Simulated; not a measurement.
# Zr2CO2 (MXene monolayer): G0W0 under other settings

Aim: change settings of a G0W0 run on Zr2CO2 (MXene monolayer) and see what moves.

Main program and level: unnamed code; G0W0 on PBE, plane waves, PAW; PAW set soft_1.

## 1. Set-up

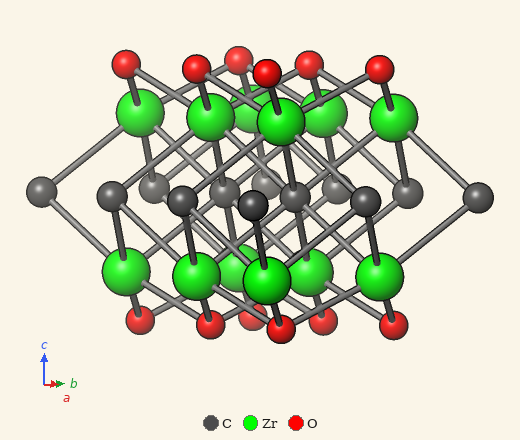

The cell as given, from the side, with the c axis up (carbon dark grey, zirconium green, oxygen red). 3×2×1 cells are drawn. Some periodic images of atoms are drawn too.

The cell holds 5 atoms: 1 C, 2 Zr and 2 O. Cell: a = 3.307 Å, b = 3.307 Å, c = 32.500 Å, α = 90.0°, β = 90.0°, γ = 120.0°. It derives from C1O2Zr2. Vacuum lies along c.

The structure was relaxed with PBE. The runs that relaxed it are not among those shown. The Coulomb interaction is cut off across the vacuum.

## 2. The base run: 6×6×1 mesh, 211 empty bands, screening to 45 eV, PAW set soft_1 files

G0W0 replaces the xc potential by the self-energy, built once from these orbitals. Only a window of levels is corrected, while the sums run over the empty bands that the input names. This step takes PAW set soft_1 files.

Input file input.yaml:

```yaml
crystal:
  lattice:
    - [3.3074556946, 0.0, 0.0]
    - [-1.6537278473, 2.8643406534, 0.0]
    - [0.0, 0.0, 32.5]
  atoms:
    - { symbol: C, position: [0.0, 0.0, 0.5] }
    - { symbol: Zr, position: [0.3333333333, 0.6666666667, 0.5430209187] }
    - { symbol: Zr, position: [0.6666666667, 0.3333333333, 0.4569790813] }
    - { symbol: O, position: [0.6666666667, 0.3333333333, 0.5712810253] }
    - { symbol: O, position: [0.3333333333, 0.6666666667, 0.4287189747] }
  periodic: [true, true, false]
kpoints:
  mp_grid: { grid: [6, 6, 1] }
hamiltonian:
  xc: pbe
  pseudopotentials: { kind: paw, paw: { folder: soft_1 } }
scf:
  occupations: { method: fixed }
gw:
  n_empty_bands: 211
  ecut_chi: 45.0
  qp_bands: [v2, c2]
  qp_kpoints: band_edges
  screening: { model: contour_deformation }
```

On the command line:

```bash
$ dft run input.yaml --threads 3 --pin off --max-ram 92160MiB --backend cuda --events-out ev --progress --plain --runs-dir out --devices 1 --max-vram 13GiB
```

Numbers of over 12 decimals in the logs are rounded to 6 here.

Log:

```text
GPUs: using 1 of 1 available (devices: 1).
Engine: dft, x86_64-unknown-linux-gnu
Pseudopotentials: kind: paw
Pseudopotential: C, paw, valence charge 4, recommended cutoff 420 eV (normal), soft_1/C.paw
Pseudopotential: Zr, paw, valence charge 12, recommended cutoff 420 eV (normal), soft_1/Zr.paw
Pseudopotential: O, paw, valence charge 6, recommended cutoff 420 eV (normal), soft_1/O.paw
Functional definition: PBE
  parameter kappa = 0.804
  parameter beta = 0.066725
  exchange = pbe_x(kappa = kappa, mu = beta*pi^2/3)
  correlation = pbe_c(beta = beta)
device memory: the entry about to start is reckoned to put 2.7 GiB on a device that reports 35.7 GiB free (of which the cap on the GPU budget leaves the run 13.0 GiB)
GPU FFT provider: cuFFT
GPU libraries: cuBLAS 13.8.2, cuFFT 12.4.0, cuSOLVER 12.3.4
Crystal: 5 atoms, lattice volume = 307.895 Å³
Basis set: ecut = 420 eV, 6121 PW (Γ)
Bands: 25, of which v1, the nominal top of the filled ones, is band 20 counted from 1 (19 counted from 0)
Symmetry: 12 space group operations
Space group: P-3m1 (ITA 164), of the structure as read, at distance tolerance 6.8e-5 Å
k-points: 7 of 36
Non-local potential: C, projectors of the file, l = 0: 2, l = 1: 2, l = 2: 1
Non-local potential: Zr, projectors of the file, l = 0: 3, l = 1: 2, l = 2: 2, l = 3: 1
Non-local potential: O, projectors of the file, l = 0: 2, l = 1: 2, l = 2: 1
PAW form: soft (Blöchl's): semilocal exchange-correlation on the pseudo side does not see the compensation charge
PAW one-centre angular grid: C, 110 points (default); XC on 64 Gauss nodes
PAW one-centre angular grid: Zr, 590 points (default); XC on 64 Gauss nodes
PAW one-centre angular grid: O, 110 points (default); XC on 64 Gauss nodes
Initial density: superposition of atomic densities (neutral atoms: chi_scale 0, normalization atom)
Initial wavefunctions: pseudopotential atomic-orbital guess
GPU buffer pool allocated for 129600 grid points (all kernels)
GPU transforms: local potential and band sums: pruned to the plane-wave sphere, on 24×24×225
Functional: x = pbe(κ = 0.804, μ = 0.219515), c = pbe(β = 0.066725)
SCF iter   1: F=—  HF=-9766.284117 eV  |F-HF|=—  |Δ(HF+E_count)|=         —  Δρ=7.96e-2  dr2=2.53e1  ethr=3.10e-3  ⟨swp⟩=7.3  Hψ=1069  notcnv=0  defer=19
preconditioner: auto → Resta (q_TF=auto, 1.942 Å⁻¹)  ε∞=1.5  [insulator: Δε(μ)=3.108 eV  Ē_g=17.363 eV  n_scr=20 (ndim 8)  ℏωp=12.7 eV  f_vac=0.744  ε∞_Penn≈1.5  vacuum switching on, ρ_ref=2.2e-2 e/Å³]
SCF iter   2: F=—  HF=-9761.486915 eV  |F-HF|=—  |Δ(HF+E_count)|=    4.80e0  Δρ=5.65e-2  dr2=8.34e0  ethr=3.10e-3  ⟨swp⟩=5.3  Hψ=623  notcnv=0  defer=17
SCF iter   3: F=—  HF=-9759.759662 eV  |F-HF|=—  |Δ(HF+E_count)|=    1.73e0  Δρ=1.25e-2  dr2=4.74e-1  ethr=3.10e-3  ⟨swp⟩=4.1  Hψ=523  notcnv=0  defer=18
[...]
E_band       = -882.739504
  E_kinetic    = 1055.644142
  E_local      = -95565.814461  (includes V_loc(G=0)·N_el)
  E_nonlocal   = 272.433577
  E_hartree    = 47122.576770
  E_xc         = -502.246207
  E_vxc        = -609.612769  (∫ρ·V_xc dr)
  E_paw        = -6351.158400  (= ΣΔE_a)
  E_vpaw       = -280.554589  (= ΣTr[D̂ρ^β])
  E_aug_tail   = 0.001501  (compensation charges beyond the density's cutoff)
  E_ewald      = 44208.868693
  E_smearing   = -0.000000  (= −TS)
  E_closure    = 0.000000  (closes the sum)
  Σ components = -9759.694385   (vs F -9759.694385, Δ=0.00e0)
--- Band table (eV; the first three rows and the last of 7) ---
  k-point 0: bands = [... 16 lower, -9.4627, -6.4964, -5.3143, -5.3143, -3.4908, -3.4908, -3.0589, -2.0894, ... 1 higher]
  k-point 1: bands = [... 16 lower, -9.1299, -6.8383, -6.2128, -6.0037, -3.7999, -2.6429, -2.5317, -1.8111, ... 1 higher]
  k-point 2: bands = [... 16 lower, -9.0708, -7.7838, -6.6422, -6.4074, -4.1845, -2.0580, -1.8274, -1.3426, ... 1 higher]
  k-point 6: bands = [... 16 lower, -8.9684, -7.5826, -7.5495, -7.5495, -3.1980, -2.2873, -2.2873, -1.4781, ... 1 higher]
--- G₀W₀: contour deformation, 7 samples at zero and on the imaginary axis and 2 off it, 36 q-points, 211 empty bands' worth ---
  eigenvalues of the whole cell's RPA ε∞ on this k-mesh (on a slab, of 1 + 4πα/V) = 1.1673, 3.7713, 3.7713; static W/v taken at q = 0 is 0.471187
  gw.qp_kpoints: band_edges: 5 of 7 stored k-points solved, in 1 pass; an edge of the gap read off the rows below is read off those points alone
    valence top: of the k-points left out ik 4 came nearest to being solved in a further pass, in band 20 (counted from 1, as in the quasiparticle table): it holds the edge there only if its correction is more favourable than any solved in that band by at least 1.120 eV; those differ by 0.254 eV
    conduction bottom: of the k-points left out ik 4 came nearest to being solved in a further pass, in band 21 (counted from 1, as in the quasiparticle table): it holds the edge there only if its correction is more favourable than any solved in that band by at least 0.687 eV; those differ by 0.194 eV
    ik  band        ε_KS         Σx   Σc(E_QP)       V_xc       Z   E_QP_lin       E_QP  E_QP is
     0    19     -5.3143   -18.6338     2.0322   -16.8027  0.7296    -5.1142    -5.1131  root
     0    20     -5.3143   -18.6338     2.0322   -16.8027  0.7296    -5.1142    -5.1131  root
     0    21     -3.4908   -11.0157    -4.5855   -16.6746  0.7372    -2.3603    -2.4174  root
     0    22     -3.4908   -11.0157    -4.5855   -16.6746  0.7372    -2.3603    -2.4174  root
     1    19     -6.2128   -19.9710     2.9079   -17.0598  0.7198    -6.2161    -6.2161  root
     1    20     -6.0037   -17.8090     1.8073   -16.1501  0.7265    -5.8560    -5.8553  root
     1    21     -3.7999   -11.2096    -4.1221   -16.3168  0.7389    -2.7703    -2.8148  root
     1    22     -2.6429   -11.4782    -4.7644   -17.3509  0.7218    -1.4653    -1.5347  root
[...]
6    19     -7.5495   -20.6304     3.3880   -17.1896  0.6979    -7.6024    -7.6023  root
     6    20     -7.5495   -20.6304     3.3880   -17.1896  0.6979    -7.6024    -7.6023  root
     6    21     -3.1980   -11.3571    -4.6161   -17.0675  0.7316    -2.0397    -2.1037  root
     6    22     -2.2873   -10.3157    -5.1105   -16.4969  0.7207    -1.1512    -1.2165  root
[key lines of the parts left out:]
SCF converged after 10 iterations
Free energy (F): -9759.694385 eV
Fermi energy:    -5.314314 eV
```

Wall time 21 s (1 × NVIDIA H100 80GB HBM3 (shared by 6 runs) with 3 threads of AMD EPYC 7R13 (Zen 3), shared host); peak memory 1.3 GiB.

The column dr2 measures how far the density is from self-consistency, as an energy; F and HF (Harris–Foulkes) agree once it is small.

This step gave:

| Property | Result |
| --- | --- |
| bands summed | 231 |
| plane waves in the screening matrix | 197 |
| q-points in the mesh | 36 |
| G0W0 gap on the mesh | 1.657 eV |
| k of the valence top | 0, 0, 0 |
| k of the conduction bottom | 0, -0.5, 0 |
| starting gap on the mesh | 0.9579 eV |
| Z at the valence top | 0.7296 |
| Z at the conduction bottom | 0.7383 |
| least direct G0W0 gap on the computed points | 2.696 eV |

The gap on the mesh goes from 0.96 eV to 1.66 eV, a correction of +0.70 eV. Between the two edge states, bare exchange in place of the xc potential would open the gap by 6.04 eV, and correlation takes back 5.34 eV.

## 3. Variant: taller cell

The cell differs from the one that the last finished run ended in (c 32.500 → 44.500 Å).

Input file input.yaml:

```yaml
crystal:
  lattice:
    - [3.3074556946, 0.0, 0.0]
    - [-1.6537278473, 2.8643406534, 0.0]
    - [0.0, 0.0, 44.5]
  atoms:
    - { symbol: C, position: [0.0, 0.0, 0.5] }
    - { symbol: Zr, position: [0.3333333333, 0.6666666667, 0.5314197721] }
    - { symbol: Zr, position: [0.6666666667, 0.3333333333, 0.4685802279] }
    - { symbol: O, position: [0.6666666667, 0.3333333333, 0.5520591758] }
    - { symbol: O, position: [0.3333333333, 0.6666666667, 0.4479408242] }
  periodic: [true, true, false]
kpoints:
  mp_grid: { grid: [6, 6, 1] }
hamiltonian:
  xc: pbe
  pseudopotentials: { kind: paw, paw: { folder: soft_1 } }
scf:
  occupations: { method: fixed }
gw:
  n_empty_bands: 288
  ecut_chi: 45.0
  qp_bands: [v2, c2]
  qp_kpoints: band_edges
  screening: { model: contour_deformation }
```

Log:

```text
GPUs: using 1 of 1 available (devices: 1).
[...]
GPU FFT provider: cuFFT
GPU libraries: cuBLAS 13.8.2, cuFFT 12.4.0, cuSOLVER 12.3.4
Crystal: 5 atoms, lattice volume = 421.579 Å³
Basis set: ecut = 420 eV, 8345 PW (Γ)
Bands: 25, of which v1, the nominal top of the filled ones, is band 20 counted from 1 (19 counted from 0)
Symmetry: 12 space group operations
[...]
k-points: 7 of 36
[...]
GPU buffer pool allocated for 172800 grid points (all kernels)
[...]
SCF iter   1: F=—  HF=-9766.283437 eV  |F-HF|=—  |Δ(HF+E_count)|=         —  Δρ=6.80e-2  dr2=2.53e1  ethr=3.10e-3  ⟨swp⟩=7.7  Hψ=1068  notcnv=0  defer=18
[...]
SCF iter  10: F=-9759.694327 eV  HF=-9759.694327 eV  |F-HF|=6.47e-9  |Δ(HF+E_count)|=   5.12e-8  Δρ=2.91e-6  dr2=2.41e-8  ethr=2.50e-10  ⟨swp⟩=17.6  Hψ=1141  notcnv=0
SCF 1 converged in 10 iterations: F = -9759.694327 eV  dr2 = 2.41e-8
[...]
NSCF: frozen V_eff on 7 k-points
[...]
G₀W₀ screening: q 1/7
[... further progress lines ...]
SCF converged after 10 iterations
Free energy (F): -9759.694327 eV
[...]
Internal energy: -9759.694327 eV  (E = F + TS)
E sigma→0 (E₀):  -9759.694327 eV
Fermi energy:    -5.314489 eV
[...]
--- Band table (eV; the first three rows and the last of 7) ---
  k-point 0: bands = [... 16 lower, -9.4629, -6.4965, -5.3145, -5.3145, -3.4909, -3.4909, -3.0590, -2.0896, ... 1 higher]
  k-point 1: bands = [... 16 lower, -9.1301, -6.8384, -6.2129, -6.0039, -3.8000, -2.6430, -2.5318, -1.8112, ... 1 higher]
  k-point 2: bands = [... 16 lower, -9.0710, -7.7840, -6.6423, -6.4075, -4.1846, -2.0582, -1.8275, -1.3428, ... 1 higher]
  k-point 6: bands = [... 16 lower, -8.9685, -7.5828, -7.5497, -7.5497, -3.1981, -2.2874, -2.2874, -1.4782, ... 1 higher]
[...]
0    19     -5.3145   -18.6338     2.0295   -16.8027  0.7295    -5.1172    -5.1161  root
     0    20     -5.3145   -18.6338     2.0295   -16.8027  0.7295    -5.1172    -5.1161  root
     0    21     -3.4909   -11.0157    -4.5892   -16.6745  0.7371    -2.3646    -2.4213  root
     0    22     -3.4909   -11.0157    -4.5892   -16.6745  0.7371    -2.3646    -2.4213  root
     1    19     -6.2129   -19.9711     2.9058   -17.0598  0.7197    -6.2184    -6.2184  root
     1    20     -6.0039   -17.8090     1.8041   -16.1500  0.7264    -5.8595    -5.8588  root
     1    21     -3.8000   -11.2096    -4.1249   -16.3168  0.7388    -2.7735    -2.8178  root
     1    22     -2.6430   -11.4781    -4.7676   -17.3508  0.7218    -1.4692    -1.5380  root
[...]
6    19     -7.5497   -20.6305     3.3859   -17.1896  0.6978    -7.6046    -7.6046  root
     6    20     -7.5497   -20.6305     3.3859   -17.1896  0.6978    -7.6046    -7.6046  root
     6    21     -3.1981   -11.3571    -4.6187   -17.0675  0.7315    -2.0429    -2.1065  root
     6    22     -2.2874   -10.3156    -5.1130   -16.4968  0.7206    -1.1542    -1.2191  root
```

Wall time 26 s (1 × NVIDIA H100 80GB HBM3 (shared by 6 runs) with 3 threads); peak memory 1.6 GiB; 36 s of CPU time.

The G0W0 gap on the mesh is 1.658 eV.

Against the base:

```tsv
setting	base	variant
empty bands	211	288
cell height (Å)	32.5	44.5
```

```tsv
quantity	variant	base
starting gap on the mesh	0.958	0.958
G0W0 gap on the mesh	1.658	1.657
least direct G0W0 gap on the computed points	2.695	2.696
Z at the valence top	0.729	0.730
Z at the conduction bottom	0.738	0.738
```

## 4. Outcome

| Quantity | Value |
| --- | --- |
| base | 1.66 eV, 21 s |
| taller cell | 1.66 eV, 26 s |

In words: Taller cell: the gap moves by +0.001 eV. The variant differs from the base in empty bands and cell height together, so the change can't be laid to one of them. All runs here use a coarse mesh and modest cutoffs; they test settings and are not final values. The mesh in the plane is coarse for a sheet; gap and any exciton binding can still move on denser ones. The many-body steps are scalar-relativistic: spin-orbit coupling is not in them.

[Paths, hosts, dates, memory and timing lines, banners, echoed tables and standing remarks are left out of the program output.]

[Logs are printed without paths, hosts, clocks, repeated set-up lines and the standing remarks that a program may print on its own settings, such as how far it seeks lower states.]

[Runs of the session that timed out or met a known fault of the program may be left out.]

[Cells called generated may have been cut or substituted from an entry of the Crystallography Open Database or the Materials Project.]

[Hosts, paths, dates, database ids (printed as entryN), source tags and the programs' standing remarks are cut or masked in the printed files.]
